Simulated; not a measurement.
# Run report: AlN, geometry relaxation (part 1 of 2)

The run: geometry relaxation of AlN (P6₃mc, 4 atoms in the cell). Method and program: DFT, LDA, PAW with the program's default frozen-core files, scalar-relativistic, no spin polarisation.

The structure was built on a prototype by a generator; it need not be a known phase. It belongs to a series of runs on one base structure; here: bulk cell relaxed. Figures and captions count atoms from 1; the log counts them from 0 in places.

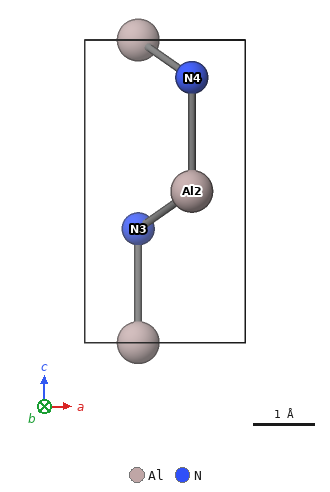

Fig. 1: The input geometry (ball-and-stick view of the cell of the calculation, along the b axis; atoms are numbered from 1 in the order of the input). Near neighbours in the crystal (not all of them lie inside the picture): Al has 4 N at 1.86 to 1.87 Å; N has 4 Al at 1.86 to 1.87 Å.

Summary:

| quantity | value |
| --- | --- |
| outcome | converged |
| space group (tolerance 0.01 Å) | P6₃mc (186) |
| electrons treated | 16 |
| free energy | −1779.7142 eV |
| Fermi energy | 9.317 eV |
| pressure | 0.01 GPa |
| final volume | 40.84 Å³ |
| largest force (length of the vector) at the end | under 0.001 eV/Å |
| final cell | a = 3.089 Å, b = 3.089 Å, c = 4.943 Å, α = 90.00°, β = 90.00°, γ = 120.00° |
| hardware | 3 threads of Arm Neoverse V2, 24 GiB of memory available, shared host |
| wall time | 7.4 s (CPU time 21 s) |
| peak memory | 0.35 GiB |

Input file:
```yaml
crystal:
  lattice:
    - [3.0486945782, 0.0, 0.0]
    - [-1.5243472891, 2.6402469531, 0.0]
    - [0.0, 0.0, 4.9693721624]
  atoms:
    - { symbol: Al, position: [0.3333333333, 0.6666666667, 0.0] }
    - { symbol: Al, position: [0.6666666667, 0.3333333333, 0.5] }
    - { symbol: "N", position: [0.3333333333, 0.6666666667, 0.376] }
    - { symbol: "N", position: [0.6666666667, 0.3333333333, 0.876] }
kpoints:
  mp_grid: { grid: [12, 12, 7] }
scf:
  occupations: { method: fermi_dirac, width: 0.02 }
hamiltonian:
  xc: lda
  pseudopotentials: { kind: paw }
output:
  forces: true
  stress: true
relax:
  f_tol: 0.005
  max_steps: 40
  cell: {}
```

Launch command:
```bash
dft run input.yaml --threads 3 --pin off --max-ram 8192MiB --backend cpu --events-out ev --progress --plain --runs-dir out
```

The program's output:
```
Engine: dft, aarch64-unknown-linux-gnu
Pseudopotentials: kind: paw
Pseudopotential: Al, paw, valence charge 3, recommended cutoff 420 eV (normal), Al.paw
Pseudopotential: N, paw, valence charge 5, recommended cutoff 420 eV (normal), N.paw
Functional definition: SPW92
  exchange = slater_x
  correlation = pw_c
Crystal: 4 atoms, lattice volume = 40.000 Å³
Basis set: ecut = 420 eV, 785 PW (Γ)
Bands: 12, of which v1, the nominal top of the filled ones, is band 8 counted from 1 (7 counted from 0)
Symmetry: 12 space group operations
Space group: P63mc (ITA 186), of the structure as read, at distance tolerance 3.4e-5 Å
k-points: 76 of 1008 (time reversal used)
Non-local potential: Al, projectors of the file, l = 0: 2, l = 1: 2, l = 2: 1
Non-local potential: N, projectors of the file, l = 0: 2, l = 1: 2, l = 2: 1
PAW form: soft (Blöchl's): semilocal exchange-correlation on the pseudo side does not see the compensation charge
PAW frozen core: Al, regenerated for the run's functional, and the local potential with it (the file was generated under x = pbe(κ = 0.804, μ = 0.2195149727645171), c = pbe(β = 0.06672455060314922))
PAW frozen core: N, regenerated for the run's functional, and the local potential with it (the file was generated under x = pbe(κ = 0.804, μ = 0.2195149727645171), c = pbe(β = 0.06672455060314922))
PAW one-centre angular grid: Al, 110 points (default); XC on 64 Gauss nodes
PAW one-centre angular grid: N, 110 points (default); XC on 64 Gauss nodes
Initial density: superposition of atomic densities (neutral atoms: chi_scale 0, normalization atom), corrected by the library's trained network
Initial wavefunctions: pseudopotential atomic-orbital guess
Functional: x = slater, c = lda
SCF iter   1: F=—  HF=-1779.703773 eV  |F-HF|=—  |Δ(HF+E_count)|=         —  Δρ=9.60e-3  dr2=4.14e-2  ethr=1.77e-3  ⟨swp⟩=6.2  Hψ=6324  notcnv=0
preconditioner: auto → none  [insulator: Δε(μ)=4.661 eV  Ē_g=13.230 eV  σ=0.020 eV  W_gap=1.00  n_scr=2 (ndim 8)  ℏωp=23.5 eV  f_vac=0.000  D(μ)=0.00/eV (n_scr^D=0)  ε∞_Penn≈4.2]
SCF iter   2: F=—  HF=-1779.691324 eV  |F-HF|=—  |Δ(HF+E_count)|=   1.24e-2  Δρ=2.61e-3  dr2=1.48e-3  ethr=2.59e-4  ⟨swp⟩=3.0  Hψ=2227  notcnv=0
SCF iter   3: F=—  HF=-1779.690749 eV  |F-HF|=—  |Δ(HF+E_count)|=   5.74e-4  Δρ=8.77e-4  dr2=1.33e-4  ethr=9.25e-6  ⟨swp⟩=1.6  Hψ=1136  notcnv=0
SCF iter   4: F=—  HF=-1779.690690 eV  |F-HF|=—  |Δ(HF+E_count)|=   5.88e-5  Δρ=2.63e-5  dr2=1.19e-7  ethr=8.29e-7  ⟨swp⟩=2.0  Hψ=1446  notcnv=0
SCF iter   5: F=—  HF=-1779.690690 eV  |F-HF|=—  |Δ(HF+E_count)|=   1.29e-7  Δρ=5.13e-6  dr2=6.37e-9  ethr=7.45e-10  ⟨swp⟩=2.0  Hψ=1511  notcnv=0
SCF iter   6: F=-1779.690690 eV  HF=-1779.690690 eV  |F-HF|=3.64e-12  |Δ(HF+E_count)|=   1.87e-9  Δρ=5.25e-7  dr2=5.60e-11  ethr=3.98e-11  ⟨swp⟩=1.9  Hψ=2736  notcnv=0
SCF 1 converged in 6 iterations: F = -1779.690690 eV  dr2 = 5.60e-11
  greatest PAW one-centre occupation: 0.783 electrons in one spin orbital (limit 2), on the N atom at site 3 (counted from 0), in its partial waves of l = 0
relax step   1: F+E_penalty+E_count = -1779.69069032 eV  Δ(F+E_penalty+E_count) = +0.000e0 eV  max|allowed force component| = 1.844e-1 eV/Å  Δτ_max = 0.0000 Å  P = +4.801 GPa  Ω = 40.000 Å³  (6 SCF iters, dr2 threshold 1.00e-7 eV, accepted)
Crystal: 4 atoms, lattice volume = 40.418 Å³
Initial density: handed on by an earlier stage of this run
Initial wavefunctions: those handed on with the density
iter 1 solved again at ethr=2.26e-5 eV; its pass at ethr=3.10e-3 eV (dr2=3.62e-3 eV) is discarded
SCF iter   1: F=—  HF=-1779.708209 eV  |F-HF|=—  |Δ(HF+E_count)|=         —  Δρ=2.90e-3  dr2=3.59e-3  ethr=2.26e-5  ⟨swp⟩=1.1  Hψ=6397  notcnv=0
preconditioner: auto → none  [insulator: Δε(μ)=4.558 eV  Ē_g=13.206 eV  σ=0.020 eV  W_gap=1.00  n_scr=2 (ndim 8)  ℏωp=23.4 eV  f_vac=0.000  D(μ)=0.00/eV (n_scr^D=0)  ε∞_Penn≈4.1]
SCF iter   2: F=—  HF=-1779.707079 eV  |F-HF|=—  |Δ(HF+E_count)|=   1.13e-3  Δρ=7.29e-4  dr2=1.69e-4  ethr=2.24e-5  ⟨swp⟩=2.3  Hψ=1658  notcnv=0
SCF iter   3: F=—  HF=-1779.707011 eV  |F-HF|=—  |Δ(HF+E_count)|=   6.72e-5  Δρ=2.15e-4  dr2=1.15e-5  ethr=1.05e-6  ⟨swp⟩=2.0  Hψ=1438  notcnv=0
iter 4 did not close the SCF: its close was put off for the readings that it lacked (scf_convergence_deferred on its scf_iter line)
SCF iter   4: F=-1779.707007 eV  HF=-1779.707007 eV  |F-HF|=9.13e-9  |Δ(HF+E_count)|=   4.27e-6  Δρ=2.01e-5  dr2=6.79e-8  ethr=7.18e-8  ⟨swp⟩=2.0  Hψ=1519  notcnv=0
iter 5 did not close the SCF: its close was put off for the readings that it lacked (scf_convergence_deferred on its scf_iter line)
SCF iter   5: F=-1779.707007 eV  HF=-1779.707007 eV  |F-HF|=3.79e-10  |Δ(HF+E_count)|=   4.45e-9  Δρ=1.80e-6  dr2=8.28e-10  ethr=4.24e-10  ⟨swp⟩=2.0  Hψ=1498  notcnv=0
SCF iter   6: F=-1779.707007 eV  HF=-1779.707007 eV  |F-HF|=1.82e-12  |Δ(HF+E_count)|=  1.92e-10  Δρ=3.15e-7  dr2=1.36e-11  ethr=5.17e-12  ⟨swp⟩=1.0  Hψ=2619  notcnv=0
SCF 2 converged in 6 iterations: F = -1779.707007 eV  dr2 = 1.36e-11
  greatest PAW one-centre occupation: 0.783 electrons in one spin orbital (limit 2), on the N atom at site 2 (counted from 0), in its partial waves of l = 0
relax step   2: F+E_penalty+E_count = -1779.70700701 eV  Δ(F+E_penalty+E_count) = -1.632e-2 eV  max|allowed force component| = 1.377e-1 eV/Å  Δτ_max = 0.0075 Å  P = +2.262 GPa  Ω = 40.418 Å³  energy of the carried Pulay correction = -1.749e-3 eV  (6 SCF iters, dr2 threshold 4.00e-7 eV, accepted)
Crystal: 4 atoms, lattice volume = 40.823 Å³
iter 1 solved again at ethr=1.85e-5 eV; its pass at ethr=3.10e-3 eV (dr2=2.96e-3 eV) is discarded
SCF iter   1: F=—  HF=-1779.710869 eV  |F-HF|=—  |Δ(HF+E_count)|=         —  Δρ=2.58e-3  dr2=3.06e-3  ethr=1.85e-5  ⟨swp⟩=1.0  Hψ=5894  notcnv=0
preconditioner: auto → none  [insulator: Δε(μ)=4.418 eV  Ē_g=13.131 eV  σ=0.020 eV  W_gap=1.00  n_scr=2 (ndim 8)  ℏωp=23.2 eV  f_vac=0.000  D(μ)=0.00/eV (n_scr^D=0)  ε∞_Penn≈4.1]
SCF iter   2: F=—  HF=-1779.709913 eV  |F-HF|=—  |Δ(HF+E_count)|=   9.55e-4  Δρ=4.76e-4  dr2=8.88e-5  ethr=1.85e-5  ⟨swp⟩=2.3  Hψ=1634  notcnv=0
SCF iter   3: F=—  HF=-1779.709873 eV  |F-HF|=—  |Δ(HF+E_count)|=   4.04e-5  Δρ=1.66e-4  dr2=7.35e-6  ethr=5.55e-7  ⟨swp⟩=2.0  Hψ=1400  notcnv=0
iter 4 did not close the SCF: its close was put off for the readings that it lacked (scf_convergence_deferred on its scf_iter line)
SCF iter   4: F=-1779.709869 eV  HF=-1779.709869 eV  |F-HF|=1.14e-8  |Δ(HF+E_count)|=   3.85e-6  Δρ=1.28e-5  dr2=3.26e-8  ethr=4.59e-8  ⟨swp⟩=2.0  Hψ=1425  notcnv=0
iter 5 did not close the SCF: its close was put off for the readings that it lacked (scf_convergence_deferred on its scf_iter line)
SCF iter   5: F=-1779.709869 eV  HF=-1779.709869 eV  |F-HF|=6.18e-11  |Δ(HF+E_count)|=   4.82e-9  Δρ=2.33e-6  dr2=1.04e-9  ethr=2.04e-10  ⟨swp⟩=2.2  Hψ=1518  notcnv=0
SCF iter   6: F=-1779.709869 eV  HF=-1779.709869 eV  |F-HF|=1.14e-12  |Δ(HF+E_count)|=  1.91e-11  Δρ=1.49e-7  dr2=5.02e-12  ethr=6.51e-12  ⟨swp⟩=1.0  Hψ=2657  notcnv=0
SCF 3 converged in 6 iterations: F = -1779.709869 eV  dr2 = 5.02e-12
  greatest PAW one-centre occupation: 0.782 electrons in one spin orbital (limit 2), on the N atom at site 3 (counted from 0), in its partial waves of l = 0
relax step   3: F+E_penalty+E_count = -1779.70986903 eV  Δ(F+E_penalty+E_count) = -2.862e-3 eV  max|allowed force component| = 4.764e-2 eV/Å  Δτ_max = 0.0052 Å  P = -0.037 GPa  Ω = 40.823 Å³  energy of the carried Pulay correction = -3.421e-3 eV  (6 SCF iters, dr2 threshold 4.00e-7 eV, accepted)
Crystal: 4 atoms, lattice volume = 40.829 Å³
iter 1 solved again at ethr=1.30e-7 eV; its pass at ethr=3.10e-3 eV (dr2=2.08e-5 eV) is discarded
SCF iter   1: F=—  HF=-1779.709995 eV  |F-HF|=—  |Δ(HF+E_count)|=         —  Δρ=2.30e-4  dr2=2.20e-5  ethr=1.30e-7  ⟨swp⟩=1.9  Hψ=5729  notcnv=0
preconditioner: auto → none  [insulator: Δε(μ)=4.426 eV  Ē_g=13.147 eV  σ=0.020 eV  W_gap=1.00  n_scr=2 (ndim 8)  ℏωp=23.2 eV  f_vac=0.000  D(μ)=0.00/eV (n_scr^D=0)  ε∞_Penn≈4.1]
SCF iter   2: F=—  HF=-1779.709986 eV  |F-HF|=—  |Δ(HF+E_count)|=   8.87e-6  Δρ=7.08e-5  dr2=1.69e-6  ethr=1.30e-7  ⟨swp⟩=2.6  Hψ=1471  notcnv=0
iter 3 did not close the SCF: its close was put off for the readings that it lacked (scf_convergence_deferred on its scf_iter line)
SCF iter   3: F=-1779.709985 eV  HF=-1779.709985 eV  |F-HF|=5.90e-9  |Δ(HF+E_count)|=   5.56e-7  Δρ=1.58e-5  dr2=4.31e-8  ethr=1.06e-8  ⟨swp⟩=2.7  Hψ=1466  notcnv=0
iter 4 did not close the SCF: its close was put off for the readings that it lacked (scf_convergence_deferred on its scf_iter line)
SCF iter   4: F=-1779.709985 eV  HF=-1779.709985 eV  |F-HF|=1.06e-9  |Δ(HF+E_count)|=   3.90e-9  Δρ=2.17e-6  dr2=1.39e-9  ethr=2.70e-10  ⟨swp⟩=1.8  Hψ=1371  notcnv=0
iter 5 did not close the SCF: its close was put off for the readings that it lacked (scf_convergence_deferred on its scf_iter line)
SCF iter   5: F=-1779.709985 eV  HF=-1779.709985 eV  |F-HF|=1.14e-12  |Δ(HF+E_count)|=  3.65e-10  Δρ=4.11e-7  dr2=1.79e-11  ethr=8.70e-12  ⟨swp⟩=2.1  Hψ=1370  notcnv=0
SCF iter   6: F=-1779.709985 eV  HF=-1779.709985 eV  |F-HF|=4.55e-13  |Δ(HF+E_count)|=  1.36e-12  Δρ=2.18e-8  dr2=6.31e-14  ethr=1.00e-12  ⟨swp⟩=1.0  Hψ=2128  notcnv=0
SCF 4 converged in 6 iterations: F = -1779.709985 eV  dr2 = 6.31e-14
relax step   4: F+E_penalty+E_count = -1779.70998528 eV  Δ(F+E_penalty+E_count) = -1.163e-4 eV  max|allowed force component| = 1.939e-2 eV/Å  Δτ_max = 0.0012 Å  P = -0.084 GPa  Ω = 40.829 Å³  energy of the carried Pulay correction = -3.447e-3 eV  (6 SCF iters, dr2 threshold 1.60e-7 eV, accepted)
Crystal: 4 atoms, lattice volume = 40.812 Å³
iter 1 solved again at ethr=8.35e-8 eV; its pass at ethr=3.10e-3 eV (dr2=1.34e-5 eV) is discarded
SCF iter   1: F=—  HF=-1779.710092 eV  |F-HF|=—  |Δ(HF+E_count)|=         —  Δρ=1.87e-4  dr2=1.43e-5  ethr=8.35e-8  ⟨swp⟩=1.6  Hψ=5647  notcnv=0
preconditioner: auto → none  [insulator: Δε(μ)=4.427 eV  Ē_g=13.152 eV  σ=0.020 eV  W_gap=1.00  n_scr=2 (ndim 8)  ℏωp=23.2 eV  f_vac=0.000  D(μ)=0.00/eV (n_scr^D=0)  ε∞_Penn≈4.1]
SCF iter   2: F=—  HF=-1779.710087 eV  |F-HF|=—  |Δ(HF+E_count)|=   5.57e-6  Δρ=5.17e-5  dr2=8.72e-7  ethr=8.35e-8  ⟨swp⟩=2.9  Hψ=1488  notcnv=0
iter 3 did not close the SCF: its close was put off for the readings that it lacked (scf_convergence_deferred on its scf_iter line)
SCF iter   3: F=-1779.710086 eV  HF=-1779.710086 eV  |F-HF|=8.53e-9  |Δ(HF+E_count)|=   3.29e-7  Δρ=1.22e-5  dr2=2.80e-8  ethr=5.45e-9  ⟨swp⟩=2.6  Hψ=1466  notcnv=0
iter 4 did not close the SCF: its close was put off for the readings that it lacked (scf_convergence_deferred on its scf_iter line)
SCF iter   4: F=-1779.710086 eV  HF=-1779.710086 eV  |F-HF|=4.43e-10  |Δ(HF+E_count)|=   6.35e-9  Δρ=1.87e-6  dr2=8.04e-10  ethr=1.75e-10  ⟨swp⟩=2.0  Hψ=1500  notcnv=0
iter 5 did not close the SCF: its close was put off for the readings that it lacked (scf_convergence_deferred on its scf_iter line)
SCF iter   5: F=-1779.710086 eV  HF=-1779.710086 eV  |F-HF|=2.27e-13  |Δ(HF+E_count)|=  1.70e-10  Δρ=2.63e-7  dr2=8.89e-12  ethr=5.03e-12  ⟨swp⟩=2.3  Hψ=1360  notcnv=0
SCF iter   6: F=-1779.710086 eV  HF=-1779.710086 eV  |F-HF|=2.27e-13  |Δ(HF+E_count)|=  2.27e-13  Δρ=1.87e-8  dr2=5.83e-14  ethr=1.00e-12  ⟨swp⟩=1.0  Hψ=2128  notcnv=0
SCF 5 converged in 6 iterations: F = -1779.710086 eV  dr2 = 5.83e-14
relax step   5: F+E_penalty+E_count = -1779.71008631 eV  Δ(F+E_penalty+E_count) = -1.010e-4 eV  max|allowed force component| = 8.435e-5 eV/Å  Δτ_max = 0.0007 Å  P = +0.000 GPa  Ω = 40.812 Å³  energy of the carried Pulay correction = -3.379e-3 eV  (6 SCF iters, dr2 threshold 6.29e-8 eV, accepted)
Initial wavefunctions: pseudopotential atomic-orbital guess (no wavefunctions were taken with the density)
iter 1 solved again at ethr=2.37e-8 eV; its pass at ethr=3.10e-3 eV (dr2=3.78e-6 eV) is discarded
SCF iter   1: F=—  HF=-1779.714178 eV  |F-HF|=—  |Δ(HF+E_count)|=         —  Δρ=1.88e-4  dr2=2.02e-6  ethr=2.37e-8  ⟨swp⟩=3.0  Hψ=8875  notcnv=0
preconditioner: auto → none  [insulator: Δε(μ)=4.426 eV  Ē_g=13.151 eV  σ=0.020 eV  W_gap=1.00  n_scr=2 (ndim 8)  ℏωp=23.2 eV  f_vac=0.000  D(μ)=0.00/eV (n_scr^D=0)  ε∞_Penn≈4.1]
SCF iter   2: F=—  HF=-1779.714178 eV  |F-HF|=—  |Δ(HF+E_count)|=   1.29e-7  Δρ=8.87e-5  dr2=3.65e-7  ethr=1.26e-8  ⟨swp⟩=2.1  Hψ=1500  notcnv=0
SCF iter   3: F=—  HF=-1779.714178 eV  |F-HF|=—  |Δ(HF+E_count)|=   3.36e-7  Δρ=1.44e-5  dr2=1.45e-8  ethr=2.28e-9  ⟨swp⟩=1.1  Hψ=937  notcnv=0
SCF iter   4: F=—  HF=-1779.714178 eV  |F-HF|=—  |Δ(HF+E_count)|=   8.04e-9  Δρ=1.15e-6  dr2=1.45e-10  ethr=9.05e-11  ⟨swp⟩=2.2  Hψ=1378  notcnv=0
iter 5 did not close the SCF: its close was put off for the readings that it lacked (scf_convergence_deferred on its scf_iter line)
SCF iter   5: F=-1779.714178 eV  HF=-1779.714178 eV  |F-HF|=6.82e-13  |Δ(HF+E_count)|=  3.21e-11  Δρ=5.49e-8  dr2=1.13e-12  ethr=1.00e-12  ⟨swp⟩=2.1  Hψ=1445  notcnv=0
SCF iter   6: F=-1779.714178 eV  HF=-1779.714178 eV  |F-HF|=4.55e-13  |Δ(HF+E_count)|=  2.27e-13  Δρ=7.03e-9  dr2=1.05e-14  ethr=1.00e-12  ⟨swp⟩=2.0  Hψ=2736  notcnv=0
SCF 6 converged in 6 iterations: F = -1779.714178 eV  dr2 = 1.05e-14
```
